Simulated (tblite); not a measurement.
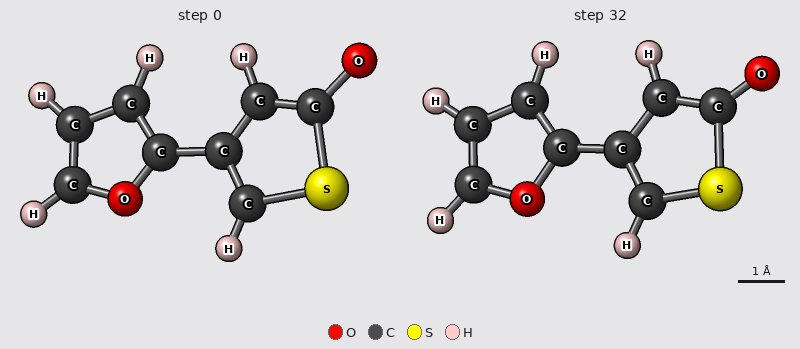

The structure of C8H5O2S (charge −1) before (left) and after (right) a relaxation, at one scale.

A ball-and-stick model, seen at a tilt.

Level of theory: GFN2-xTB geometry optimisation, gas phase in tblite. 

### Summarise the run.

An O atom moves most after the best rigid fit: 0.31 Å. Largest moves by element: O 0.31 Å, H 0.23 Å, S 0.15 Å, C 0.11 Å. Near-neighbour distances that change, for instance: C–O 1.411 → 1.226 Å, C–S 1.872 → 1.727 Å, C–C 1.342 → 1.419 Å, C–O 1.285 → 1.359 Å. Among the angles between lasting bonds that change: O–C–H 128.8° → 117.1°, C–C–H 123.5° → 132.3°, O–C–C 126.7° → 134.4°. Over 32 geometry steps the energy falls by 36.9 kcal/mol. Cost: 1 s on 1 thread of Intel(R) Xeon(R) Processor @ 2.50GHz (shared host).
